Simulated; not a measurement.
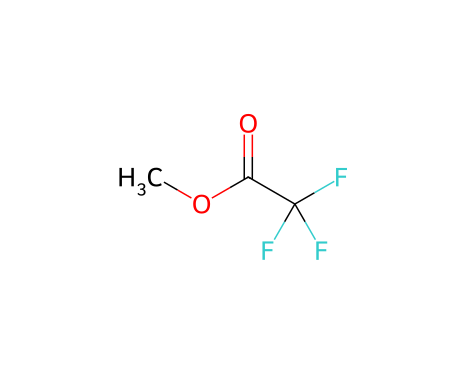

Computed geometry: PBE-D4/def2-SVP optimisation. No frequency run is at hand to confirm it as a minimum. Method: RKS PBE-D4/def2-SVP.

Computed properties:

The species is C3H3F3O2 (`COC(=O)C(F)(F)F`).
- dipole moment: 2.70 D
- dispersion correction: −20.6 kJ/mol

Time and hardware: the run behind this (11 atoms in its input) took 18 s of wall time on 2 threads of AMD EPYC 7R13. The host was shared, so the time is rough. The program was a development build.
